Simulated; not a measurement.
**F₂GeH₄OSi: density, localisation and related maps**

Input

```
crystal:
  periodic: [false, false, false]
  atoms:
    - {symbol: F, position_ang: [1.781724, -1.296709, -1.079123]}
    - {symbol: Ge, position_ang: [1.497939, -0.386371, 0.349209]}
    - {symbol: F, position_ang: [2.068375, 1.191904, -0.019415]}
    - {symbol: O, position_ang: [-0.209627, -0.300153, 0.610195]}
    - {symbol: Si, position_ang: [-1.527291, 0.301746, -0.184112]}
    - {symbol: H, position_ang: [2.241763, -0.978120, 1.531401]}
    - {symbol: H, position_ang: [-1.172480, 0.663432, -1.579573]}
    - {symbol: H, position_ang: [-2.577051, -0.745071, -0.182214]}
    - {symbol: H, position_ang: [-2.014752, 1.503042, 0.536532]}
basis:
  gaussian: {orbitals: def2-TZVPP}
hamiltonian: {xc: pbe0, dispersion: d4}
output: {orbitals: {seedname: orbitals}}
```

Launched as:

```sh
dft run in.yaml --threads 2 --pin off --events-out ev --progress --plain --max-ram 32768MiB --backend cpu
```

Geometry: PBE0-D4/def2-TZVP.

Theory: RKS PBE0-D4/def2-TZVPP.

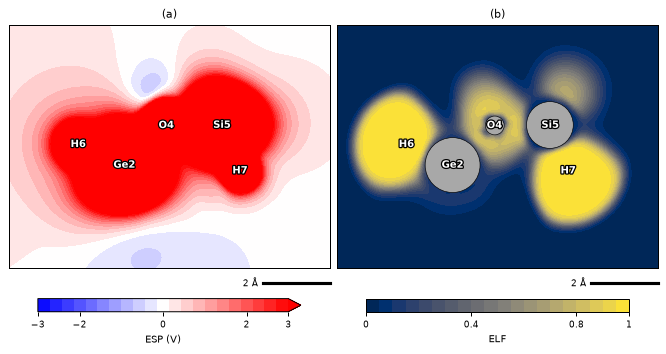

Figure 1. (a) molecular electrostatic potential; (b) ELF on the plane of atoms O4, Ge2 and H6. Grey discs cover the atomic cores in the ELF map.

> Interpret the plot.

The section cuts through Ge, O, Si and H sites. Si–O (1.65 Å): the ELF peaks at about 0.85 between the atoms; a shared but strongly polarised pair. Ge–O (1.73 Å): the ELF peaks at about 0.85 in the valence shell of O, 0.6 Å from its nucleus, and is about 0.35 at the midpoint. Si–H (1.48 Å): the ELF climbs to about 1 towards the hydrogen, as it does in any bond to H. Ge–H (1.52 Å): the ELF climbs to about 1 towards the hydrogen. The ELF also peaks beside O4, away from the bonds: lone-pair regions. In this plane, outside the dense part of the molecule, the potential is most negative (−0.6 V) near O4.

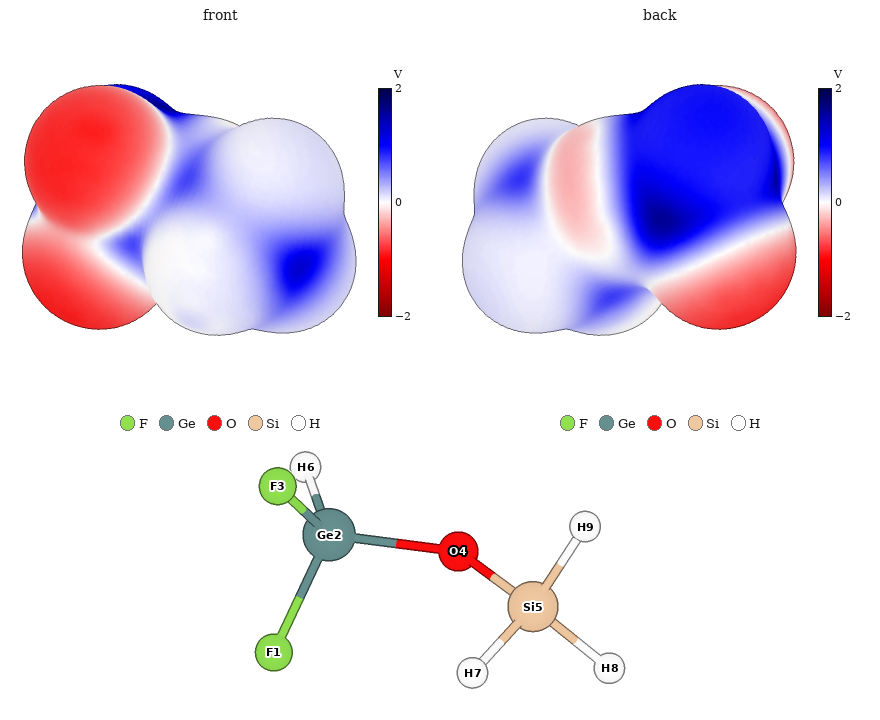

Figure 2. The electrostatic potential painted on the density surface at 0.001 e/bohr³, seen from the front and from behind; the colour scale runs from red (negative) to blue (positive). The bare structure is drawn below in the same view.

> Where is the surface potential most negative and most positive?

The most negative region (about −0.9 V) lies over F1 and F3, the most positive (about +1.5 V) over Ge2.

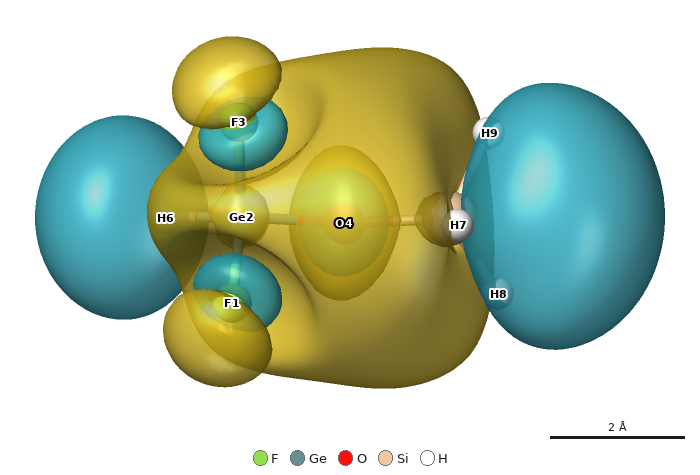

Figure 3. One frontier orbital at ±0.04 Å⁻³ᐟ² (yellow and cyan are the two phases), seen across its widest extent.

> Which orbital is it: HOMO or LUMO?

The LUMO, at −0.48 eV. By Hirshfeld shares it lies mainly on Si5 (about 30 %), Ge2 (about 25 %), O4 (about 10 %) and H6 (about 10 %).
